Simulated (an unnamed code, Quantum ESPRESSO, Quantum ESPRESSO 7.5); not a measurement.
**From contact to tunnelling: vacuum gaps between two Al(111) faces**

How fast does transmission decay with width? The series: vacuum gaps between two Al(111) faces.

Main program and level: Quantum ESPRESSO 7.5; plane-wave DFT, PBE, GBRV ultrasoft pseudopotentials (cross-check by the unnamed code with PAW datasets).

### 1. Set-up

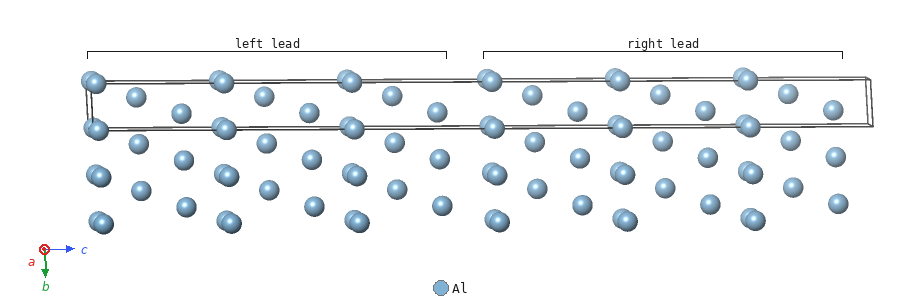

The starting structure, seen from the side, with the c axis across the page (aluminium light blue). 1×3×1 cells are drawn. Some periodic images of atoms are drawn too.

The cell holds 18 atoms: 18 Al. Cell: a = 2.857 Å, b = 2.857 Å, c = 42.652 Å, α = 90.0°, β = 90.0°, γ = 60.0°. It derives from Al. Regions: left lead, 9 atoms (9 Al); right lead, 9 atoms (9 Al). The structure is stacked along c, and the current runs across the ab planes.

### 2. Self-consistent run, 3 Å

One periodic cell holds a stretch of lead, the junction and more lead; the atoms stay as built.

Input file j0.scf.in:

```
&control
  prefix = 'j0.scf'
  outdir = './out'
  pseudo_dir = './pseudo'
  calculation = 'scf'
  tprnfor = .true.
/
&system
  ibrav = 0
  nat = 18
  ntyp = 1
  ecutwfc = 40
  ecutrho = 200
  occupations = 'smearing'
  smearing = 'mv'
  degauss = 0.01
/
&electrons
  conv_thr = 1e-07
  mixing_beta = 0.25
  electron_maxstep = 120
  mixing_mode = 'local-TF'
/
ATOMIC_SPECIES
  Al  26.9815  al_pbe_v1.uspp.F.UPF
CELL_PARAMETERS angstrom
  2.85671139599365 0.00000000000000 0.00000000000000
  1.42835569799683 2.47398464021101 0.00000000000000
  0.00000000000000 0.00000000000000 42.65241648794350
ATOMIC_POSITIONS crystal
  Al  0.000000000000 0.000000000000 0.000000000000
  Al  0.333333333000 0.333333333000 0.054686118152
  Al  0.666666667000 0.666666667000 0.109372236304
  Al  0.000000000000 0.000000000000 0.164058354456
  Al  0.333333333000 0.333333333000 0.218744472608
  Al  0.666666667000 0.666666667000 0.273430590760
  Al  0.000000000000 0.000000000000 0.328116708912
  Al  0.333333333000 0.333333333000 0.382802827064
  Al  0.666666667000 0.666666667000 0.437488945216
  Al  0.000000000000 0.000000000000 0.507824936632
  Al  0.333333333000 0.333333333000 0.562511054784
  Al  0.666666667000 0.666666667000 0.617197172936
  Al  0.000000000000 0.000000000000 0.671883291088
  Al  0.333333333000 0.333333333000 0.726569409240
  Al  0.666666667000 0.666666667000 0.781255527392
  Al  0.000000000000 0.000000000000 0.835941645544
  Al  0.333333333000 0.333333333000 0.890627763696
  Al  0.666666667000 0.666666667000 0.945313881848
K_POINTS automatic
  10 10 1 0 0 0
```

Run with:

```console
OMP_NUM_THREADS=1 mpirun -n 4 pw.x -nk 4 -in j0.scf.in > j0.scf.out
```

Numbers of over 12 decimals in the logs are rounded to 6 here.

The log of the run:

```text
Program PWSCF v.7.5 starts
[citation notice left out]

     Parallel version (MPI & OpenMP), running on       4 processor cores
     Number of MPI processes:                 4
     Threads/MPI process:                     1

     MPI processes distributed on     1 nodes
[...]
Current dimensions of program PWSCF are:
     Max number of different atomic species (ntypx) = 10
     Max number of k-points (npk) =  40000
     Max angular momentum in pseudopotentials (lmaxx) =  4
     Message from routine setup:
     using ibrav=0 with symmetry is DISCOURAGED, use correct ibrav instead

     K-points division:     npool     =       4
     Subspace diagonalization in iterative solution of the eigenvalue problem:
     a serial algorithm will be used

     G-vector sticks info
     --------------------
     sticks:   dense  smooth     PW     G-vecs:    dense   smooth      PW
     Sum         397     313    109                96819    69349   12603

     Using Slab Decomposition

     bravais-lattice index     =            0
     lattice parameter (alat)  =       5.3984  a.u.
     unit-cell volume          =    2034.2466 (a.u.)^3
     number of atoms/cell      =           18
     number of atomic types    =            1
     number of electrons       =        54.00
     number of Kohn-Sham states=           32
     kinetic-energy cutoff     =      40.0000  Ry
     charge density cutoff     =     200.0000  Ry
     scf convergence threshold =      1.0E-07
     mixing beta               =       0.2500
     number of iterations used =            8  local-TF  mixing
     Exchange-correlation= SLA  PW   PBE  PBE
                           (   1   4   3   4   0   0   0)

[...]
PseudoPot. # 1 for Al read from file:
     ./pseudo/al_pbe_v1.uspp.F.UPF
     Pseudo is Ultrasoft + core correction, Zval =  3.0
     Generated by new atomic code, or converted to UPF format
     Using radial grid of  893 points,  3 beta functions with:
                l(1) =   0
                l(2) =   1
                l(3) =   2
     Q(r) pseudized with  8 coefficients,  rinner =    0.900   0.900   0.900
                                                       0.900   0.900

     atomic species   valence    mass     pseudopotential
     Al                3.00    26.98150     Al( 1.00)

      6 Sym. Ops. (no inversion) found

   Cartesian axes

     site n.     atom                  positions (alat units)
         1        Al     tau(   1) = (   0.0000000   0.0000000   0.0000000  )
         2        Al     tau(   2) = (   0.5000000   0.2886751   0.8164966  )
         3        Al     tau(   3) = (   1.0000000   0.5773503   1.6329932  )
         4        Al     tau(   4) = (   0.0000000   0.0000000   2.4494897  )
         5        Al     tau(   5) = (   0.5000000   0.2886751   3.2659863  )
         6        Al     tau(   6) = (   1.0000000   0.5773503   4.0824829  )
         7        Al     tau(   7) = (   0.0000000   0.0000000   4.8989795  )
         8        Al     tau(   8) = (   0.5000000   0.2886751   5.7154761  )
         9        Al     tau(   9) = (   1.0000000   0.5773503   6.5319726  )
        10        Al     tau(  10) = (   0.0000000   0.0000000   7.5821312  )
        11        Al     tau(  11) = (   0.5000000   0.2886751   8.3986278  )
        12        Al     tau(  12) = (   1.0000000   0.5773503   9.2151244  )
        13        Al     tau(  13) = (   0.0000000   0.0000000  10.0316210  )
        14        Al     tau(  14) = (   0.5000000   0.2886751  10.8481176  )
        15        Al     tau(  15) = (   1.0000000   0.5773503  11.6646141  )
        16        Al     tau(  16) = (   0.0000000   0.0000000  12.4811107  )
        17        Al     tau(  17) = (   0.5000000   0.2886751  13.2976073  )
        18        Al     tau(  18) = (   1.0000000   0.5773503  14.1141039  )

     number of k points=    14  Marzari-Vanderbilt smearing, width (Ry)=  0.0100
                       cart. coord. in units 2pi/alat
        k(    1) = (   0.0000000   0.0000000   0.0000000), wk =   0.0200000
        k(    2) = (   0.0000000   0.1154701   0.0000000), wk =   0.1200000
[...]
k(   14) = (   0.3000000  -0.6350853   0.0000000), wk =   0.1200000

     Dense  grid:    96819 G-vectors     FFT dimensions: (  25,  25, 375)

     Smooth grid:    69349 G-vectors     FFT dimensions: (  24,  24, 360)

     Initial potential from superposition of free atoms

     starting charge      53.9556, renormalised to      54.0000
     Starting wfcs are   72 randomized atomic wfcs

     Self-consistent Calculation

     iteration #  1     ecut=    40.00 Ry     beta= 0.25
     Davidson diagonalization with overlap
     ethr =  1.00E-02,  avg # of iterations =  3.1

     total energy              =    -120.68874769 Ry
     estimated scf accuracy    <       0.56444446 Ry

     iteration #  2     ecut=    40.00 Ry     beta= 0.25
[...]
negative rho (up, down):  1.622E-02 0.000E+00

[...]
total energy              =    -120.66114208 Ry
     estimated scf accuracy    <       0.47456337 Ry

[...]
iteration #119     ecut=    40.00 Ry     beta= 0.25
[...]
total energy              =    -120.68319304 Ry
     estimated scf accuracy    <       0.00003005 Ry

     iteration #120     ecut=    40.00 Ry     beta= 0.25
[...]
total energy              =    -120.68319703 Ry
     estimated scf accuracy    <       0.00017905 Ry

     End of self-consistent calculation

     convergence NOT achieved after 120 iterations: stopping

[...]
=------------------------------------------------------------------------------=
   JOB DONE.
=------------------------------------------------------------------------------=
```

The run ended without convergence. The estimated SCF accuracy went from 0.564 Ry in the first cycle kept to 3.33e-06 Ry at best and 0.000179 Ry in the last.

More iterations help only where the error still falls; otherwise the mixing, the start or the set-up has to change.

### 3. Cross-check with the unnamed code, 3 Å

As a check, the same structure is run in the unnamed code.

Level of this step: plane-wave DFT, PBE, unnamed-code PAW (unnamed code).

Input file input.yaml:

```yaml
crystal:
  lattice:
    - [2.856711396, 0.0, 0.0]
    - [1.428355698, 2.4739846402, 0.0]
    - [0.0, 0.0, 42.6524164879]
  atoms:
    - { symbol: Al, position: [0.0, 0.0, 0.0] }
    - { symbol: Al, position: [0.333333333, 0.333333333, 0.0546861182] }
    - { symbol: Al, position: [0.666666667, 0.666666667, 0.1093722363] }
    - { symbol: Al, position: [0.0, 0.0, 0.1640583545] }
    - { symbol: Al, position: [0.333333333, 0.333333333, 0.2187444726] }
    - { symbol: Al, position: [0.666666667, 0.666666667, 0.2734305908] }
    - { symbol: Al, position: [0.0, 0.0, 0.3281167089] }
    - { symbol: Al, position: [0.333333333, 0.333333333, 0.3828028271] }
    - { symbol: Al, position: [0.666666667, 0.666666667, 0.4374889452] }
    - { symbol: Al, position: [0.0, 0.0, 0.5078249366] }
    - { symbol: Al, position: [0.333333333, 0.333333333, 0.5625110548] }
    - { symbol: Al, position: [0.666666667, 0.666666667, 0.6171971729] }
    - { symbol: Al, position: [0.0, 0.0, 0.6718832911] }
    - { symbol: Al, position: [0.333333333, 0.333333333, 0.7265694092] }
    - { symbol: Al, position: [0.666666667, 0.666666667, 0.7812555274] }
    - { symbol: Al, position: [0.0, 0.0, 0.8359416455] }
    - { symbol: Al, position: [0.333333333, 0.333333333, 0.8906277637] }
    - { symbol: Al, position: [0.666666667, 0.666666667, 0.9453138818] }
kpoints:
  mp_grid: { grid: [10, 10, 1] }
hamiltonian:
  xc: pbe
scf:
  occupations: { method: fermi_dirac, width: 0.1 }
  convergence: { dr2_threshold: 1.0e-08 }
output:
  transmission: { leads: [[0, 3]], e_range: [-0.4, 0.4], de: 0.4, kmesh: [16, 16] }
  write_potential: true
  write_density: true
  volumetric_format: npy
  elf: true
```

Run with:

```console
dft run input.yaml --threads 4 --pin off --max-ram 8192MiB --backend cpu --events-out ev --progress --plain --runs-dir out
```

The log of the run:

```text
Engine: dft, x86_64-unknown-linux-gnu
Pseudopotentials: kind: paw
Pseudopotential: Al, paw, valence charge 3, recommended cutoff 420 eV (normal), Al.paw
Functional definition: PBE
  parameter kappa = 0.804
  parameter beta = 0.066725
  exchange = pbe_x(kappa = kappa, mu = beta*pi^2/3)
  correlation = pbe_c(beta = beta)
Crystal: 18 atoms, lattice volume = 301.444 Å³
Basis set: ecut = 420 eV, 5915 PW (Γ)
Bands: 45, of which v1, the nominal top of the filled ones, is band 27 counted from 1 (26 counted from 0)
Symmetry: 12 space group operations
Space group: P-3m1 (ITA 164), of the structure as read, at distance tolerance 6.7e-5 Å
k-points: 14 of 100
Non-local potential: Al, projectors of the file, l = 0: 2, l = 1: 2, l = 2: 1
PAW form: soft (Blöchl's): semilocal exchange-correlation on the pseudo side does not see the compensation charge
PAW one-centre angular grid: Al, 110 points (default); XC on 64 Gauss nodes
Initial density: superposition of atomic densities (neutral atoms: chi_scale 0, normalization atom), corrected by the library's trained network
Initial wavefunctions: pseudopotential atomic-orbital guess
Functional: x = pbe(κ = 0.804, μ = 0.219515), c = pbe(β = 0.066725)
SCF iter   1: F=—  HF=-9674.826748 eV  |F-HF|=—  |Δ(HF+E_count)|=         —  Δρ=6.28e-4  dr2=2.11e-2  ethr=1.77e-3  ⟨swp⟩=8.4  Hψ=3284  notcnv=0  defer=13
preconditioner: auto → Kerker (q_TF=auto, 2.048 Å⁻¹)  [metal: Δε(μ)=0.010 eV  Ē_g=7.307 eV  σ=0.100 eV  W_gap=0.03  n_scr=26 (ndim 8)  ℏωp=15.7 eV  f_vac=0.000  D(μ)=9.38/eV (n_scr^D=32)]
SCF iter   2: F=—  HF=-9674.827285 eV  |F-HF|=—  |Δ(HF+E_count)|=   5.38e-4  Δρ=3.73e-4  dr2=5.35e-3  ethr=3.91e-5  ⟨swp⟩=1.1  Hψ=746  notcnv=0  defer=12
SCF iter   3: F=—  HF=-9674.827368 eV  |F-HF|=—  |Δ(HF+E_count)|=   8.25e-5  Δρ=4.88e-5  dr2=1.35e-5  ethr=9.90e-6  ⟨swp⟩=1.0  Hψ=567  notcnv=0  defer=12
SCF iter   4: F=—  HF=-9674.827369 eV  |F-HF|=—  |Δ(HF+E_count)|=   1.65e-6  Δρ=2.02e-5  dr2=1.36e-6  ethr=2.50e-8  ⟨swp⟩=2.4  Hψ=960  notcnv=0  defer=12
SCF iter   5: F=—  HF=-9674.827388 eV  |F-HF|=—  |Δ(HF+E_count)|=   1.85e-5  Δρ=2.30e-6  dr2=2.81e-8  ethr=2.52e-9  ⟨swp⟩=1.5  Hψ=681  notcnv=0  defer=12
SCF iter   6: F=-9674.827388 eV  HF=-9674.827388 eV  |F-HF|=1.86e-9  |Δ(HF+E_count)|=   5.92e-9  Δρ=5.40e-7  dr2=2.46e-9  ethr=1.85e-11  ⟨swp⟩=12.6  Hψ=2497  notcnv=0
SCF 1 converged in 6 iterations: F = -9674.827388 eV  dr2 = 2.46e-9
  greatest PAW one-centre occupation: 0.453 electrons in one spin orbital (limit 2), on the Al atom at site 9 (counted from 0), in its partial waves of l = 0
transmission: 159 of 1590 steps passed
transmission: 318 of 1590 steps passed
[...]
transmission: 1590 of 1590 steps passed
SCF converged after 6 iterations
Free energy (F): -9674.827388 eV
Harris-Foulkes:  -9674.827388 eV  (|F-HF|=1.86e-9)
Internal energy: -9674.530774 eV  (E = F + TS)
E sigma→0 (E₀):  -9674.679081 eV
Entropy (-TS):   -0.296614 eV (-16.479 meV/atom)
Fermi energy:    7.865212 eV
--- Per-component energies (eV) ---
  E_band       = 183.233863
  E_kinetic    = 407.442497
  E_local      = 110.132051  (includes V_loc(G=0)·N_el)
  E_nonlocal   = 185.477296
  E_hartree    = 32.687641
  E_xc         = -713.879941
  E_vxc        = -519.524921  (∫ρ·V_xc dr)
  E_paw        = -8411.813607  (= ΣΔE_a)
  E_vpaw       = -65.668203  (= ΣTr[D̂ρ^β])
  E_aug_tail   = -0.000040  (compensation charges beyond the density's cutoff)
  E_ewald      = -1284.576671
  E_smearing   = -0.296614  (= −TS)
  E_closure    = -0.000000  (closes the sum)
  Σ components = -9674.827388   (vs F -9674.827388, Δ=0.00e0)
--- Band table (eV; the first three rows and the last of 14) ---
  k-point 0: bands = [... 23 lower, 7.9906, 8.1342, 9.8734, 9.9990, 11.8750, 11.9830, 13.9826, 14.0698, ... 14 higher]
  k-point 1: bands = [... 23 lower, 8.2059, 8.3493, 10.0774, 10.2023, 12.0555, 12.1640, 14.0855, 14.2074, ... 14 higher]
  k-point 2: bands = [... 23 lower, 8.8046, 8.9660, 10.4420, 10.7702, 11.4239, 11.7169, 11.7782, 11.9213, ... 14 higher]
  k-point 13: bands = [... 23 lower, 5.9559, 6.0249, 6.1372, 6.1771, 6.4038, 6.4153, 6.4245, 6.5288, ... 14 higher]
--- Transmission ---
  basis      : 61 plane waves across, 53 finite elements along
  points     : 30, standing for a mesh of 16 x 16
  energies   : 3 from -0.400000 to 0.400000 eV about the Fermi level, 0.400000 eV apart; the leads are filled to 0.000000 eV, and channels, transmission and decay are at 0.000000 eV
  crystal 0  : Al3, at the sites [0, 3], period 6.9975 Å, over 41.98 Å; its Hamiltonian steps by up to 8.3 meV
    offset         : up to 0.0000 Å between an atom of the period and one for which it stands
    channels       : 1.316406e0 a spin
    conductance    : none, the energies end too early or step too widely for 300 K: set another output.transmission.e_range or a lower de, or, where they end at an eighth of basis.ecutwfc, a higher one
    slowest decay  : 0.0633 /Å at (-0.3750, 0.3125)
  junction   : crystal 0 to crystal 0, -0.47 to 35.19 Å
    transmission   : 9.761938e-1 a spin
    conductance    : none, the energies end too early or step too widely for 300 K: set another output.transmission.e_range or a lower de, or, where they end at an eighth of basis.ecutwfc, a higher one
```

Elapsed: 22 s, on 4 threads; peak memory 0.75 GiB; 72 s of CPU time.

Read from the output:

| Property | Result |
| --- | --- |
| free energy | -9674.8274 eV |
| energy at zero smearing | -9674.6791 eV |
| smearing term TS | 0.2966 eV |
| Fermi energy | 7.865 eV |
| symmetry operations | 12 |
| transmission at the Fermi level, one spin | 0.9762 |
| lead channels at the Fermi level, one spin | 1.316 |
| step of the lead's Hamiltonian over a period | 8.3 meV |

Per spin; mean over the k mesh across the current. Table of transmission, zone mean by energy, zero at the Fermi level:

| energy (eV) | transmission, zone mean |
| --- | --- |
| -0.400 | 0.988 |
| 0.000 | 0.976 |
| 0.400 | 1.07 |

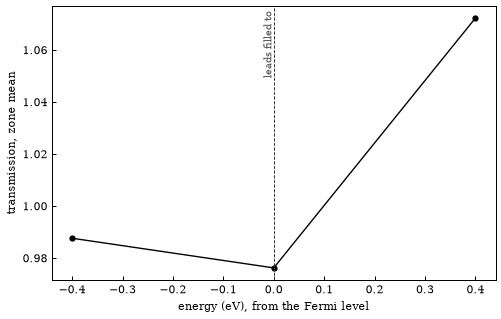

Transmission, zone mean, plotted against energy.

Per spin; mean over the k mesh across the current. Open channels, zone mean against energy, zero at the Fermi level:

| energy (eV) | open channels, zone mean |
| --- | --- |
| -0.400 | 1.29 |
| 0.000 | 1.32 |
| 0.400 | 1.46 |

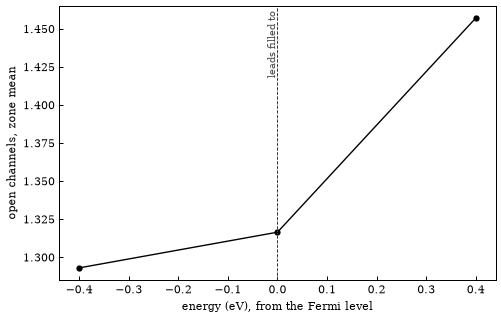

Open channels, zone mean, plotted against energy.

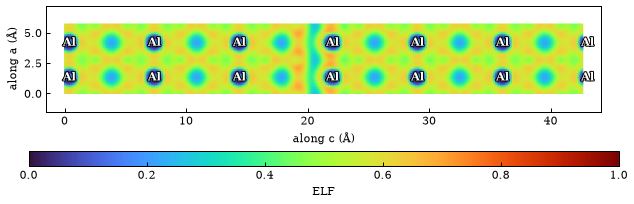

ELF in the ca plane at fractional y = 0.000, with atoms of Al within 0.2 Å of it. It is the smooth field of the valence electrons, not physical close to the nuclei. The map starts off the cell's origin, so that atoms lie inside it.

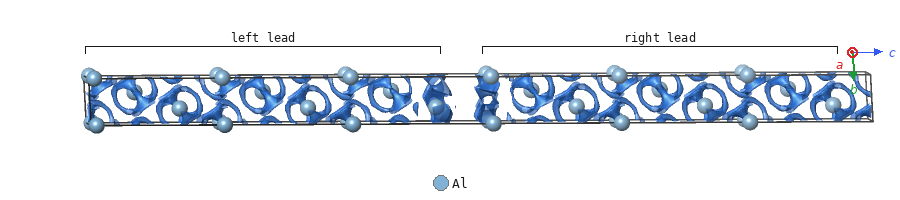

Surface of ELF = 0.62.

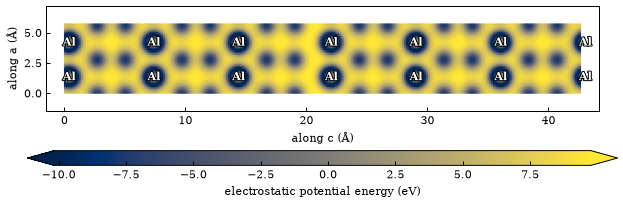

Electrostatic potential energy in the ca plane at fractional y = 0.000, with atoms of Al within 0.2 Å of it. With pseudopotentials it is smooth inside the atoms' cores, unlike the true potential. The map starts off the cell's origin, so that atoms lie inside it.

(Part 1 of 5 ends here.)

[Logs are printed without paths, hosts, clocks, repeated set-up lines and the standing remarks that a program may print on its own settings, such as how far it seeks lower states.]

[Hosts, paths, dates, database ids (printed as entryN), source tags and the programs' standing remarks are cut or masked in the printed files.]

[Maps of the electrostatic potential energy from the unnamed code leave out the sawtooth potential of an applied field or a dipole correction, so their vacuum need not be flat; planar profiles and work functions include it.]
